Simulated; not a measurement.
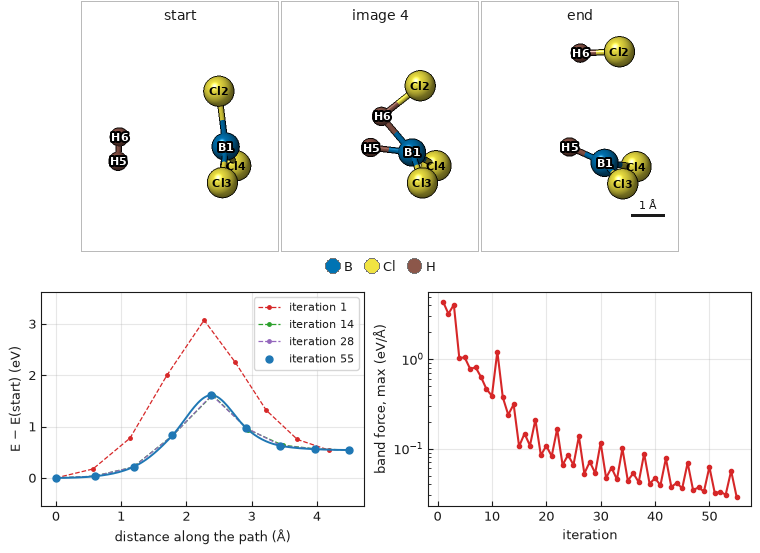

A search for the minimum-energy path of BH$_{2}$Cl$_{3}$, made up at the start of BCl3 and H$_{2}$ by the nudged elastic band. Images are numbered from 0 (start) to 8 (end). The plot follows the band through its iterations. Style: ball-and-stick. Shown face on.

Method: RKS B3LYP/def2-SVP.

Input
```yaml
crystal:
  periodic: [false, false, false]
  atoms:
    - { symbol: B, position_ang: [-0.011656, 0.623912, 0.040967] }
    - { symbol: Cl, position_ang: [-0.018544, 1.001502, 1.752087] }
    - { symbol: Cl, position_ang: [1.508156, 0.462178, -0.814279] }
    - { symbol: Cl, position_ang: [-1.524482, 0.407143, -0.814201] }
    - { symbol: H, position_ang: [0.116395, -2.723004, 0.659184] }
    - { symbol: H, position_ang: [0.047929, -2.442331, 1.362543] }
basis:
  gaussian: { orbitals: def2-SVP }
hamiltonian:
  xc: b3lyp
neb:
  order_check: false
  images: 7
  f_tol: 0.03
  max_iterations: 60
  optimiser: lbfgs
  climbing: true
  final_atoms:
    - { symbol: B, position_ang: [0.05915879, -0.38150278, -0.73890954] }
    - { symbol: Cl, position_ang: [0.04302731, -0.17577667, 2.79283989] }
    - { symbol: Cl, position_ang: [1.51567716, 0.5242319, -1.07268588] }
    - { symbol: Cl, position_ang: [-1.51788365, 0.31136804, -1.03681325] }
    - { symbol: H, position_ang: [0.14270614, -1.50979323, -0.34621928] }
    - { symbol: H, position_ang: [-0.12488776, -1.43912726, 2.58808907] }
  initial_path:
    images:
      - { positions_ang: [[-0.011656, 0.623912, 0.040967], [-0.018544, 1.001502, 1.752087], [1.508156, 0.462178, -0.814279], [-1.524482, 0.407143, -0.814201], [0.116395, -2.723004, 0.659184], [0.047929, -2.442331, 1.362543]] }
      - { positions_ang: [[-0.0086687, 0.47194416, 0.03585239], [-0.0153712, 0.73007513, 1.87112156], [1.5345348, 0.36178978, -0.8366936], [-1.54533953, 0.3193138, -0.83893169], [0.10318903, -2.39633331, 0.60087078], [0.0494536, -2.15738955, 1.35408157]] }
      - { positions_ang: [[-0.0056814, 0.31997632, 0.03073777], [-0.01219839, 0.45864825, 1.99015611], [1.56091359, 0.26140156, -0.85910821], [-1.56619707, 0.2314846, -0.86366239], [0.08998306, -2.06966262, 0.54255756], [0.0509782, -1.8724481, 1.34562015]] }
      - { positions_ang: [[-0.0026941, 0.16800847, 0.02562316], [-0.00902559, 0.18722138, 2.10919067], [1.58729239, 0.16101334, -0.88152281], [-1.5870546, 0.1436554, -0.88839308], [0.0767771, -1.74299193, 0.48424434], [0.0525028, -1.58750665, 1.33715872]] }
      - { positions_ang: [[0.0002932, 0.01604063, 0.02050855], [-0.00585278, -0.0842055, 2.22822523], [1.61367119, 0.06062511, -0.90393741], [-1.60791214, 0.0558262, -0.91312378], [0.06357113, -1.41632124, 0.42593112], [0.0540274, -1.3025652, 1.3286973]] }
      - { positions_ang: [[0.0150096, -0.08334522, -0.16934597], [0.00636724, -0.10709829, 2.36937889], [1.58917268, 0.17652681, -0.94612453], [-1.58540502, 0.11971166, -0.94404615], [0.08335488, -1.43968924, 0.23289352], [0.00929861, -1.33670571, 1.64354524]] }
      - { positions_ang: [[0.029726, -0.18273108, -0.35920049], [0.01858726, -0.12999108, 2.51053256], [1.56467418, 0.29242851, -0.98831165], [-1.5628979, 0.18359712, -0.97496851], [0.10313864, -1.46305724, 0.03985592], [-0.03543018, -1.37084623, 1.95839318]] }
      - { positions_ang: [[0.04444239, -0.28211693, -0.54905502], [0.03080729, -0.15288388, 2.65168622], [1.54017567, 0.4083302, -1.03049877], [-1.54039077, 0.24748258, -1.00589088], [0.12292239, -1.48642523, -0.15318168], [-0.08015897, -1.40498674, 2.27324112]] }
      - { positions_ang: [[0.05915879, -0.38150278, -0.73890954], [0.04302731, -0.17577667, 2.79283989], [1.51567716, 0.5242319, -1.07268588], [-1.51788365, 0.31136804, -1.03681325], [0.14270614, -1.50979323, -0.34621928], [-0.12488776, -1.43912726, 2.58808907]] }
```

Command:
```bash
dft run input.yaml --threads 1 --pin off --max-ram 2048MiB --backend cpu --events-out ev --progress --plain --runs-dir out
```

> Did the band converge, and can the barrier be trusted?

The run is converged, with reservations. The band converged in 55 iterations. The largest component of the band force went from 4.4 to 0.029 eV/Å. The climbing image converged on the top of the path. Its curvatures weren't checked. The first iteration put the highest image at 3.07 eV. The highest point, image 4, lies 1.61 eV above the start and 1.07 eV above the end; the end is at +0.54 eV relative to the start.

Limits of the set-up: the start holds two separate molecules, 3.3 Å apart at their closest, whose relative position is a soft coordinate and is computed without a dispersion correction.

The run took 17 min on 1 thread of Arm Neoverse V1, with other jobs on the host, peak memory 0.18 GiB.
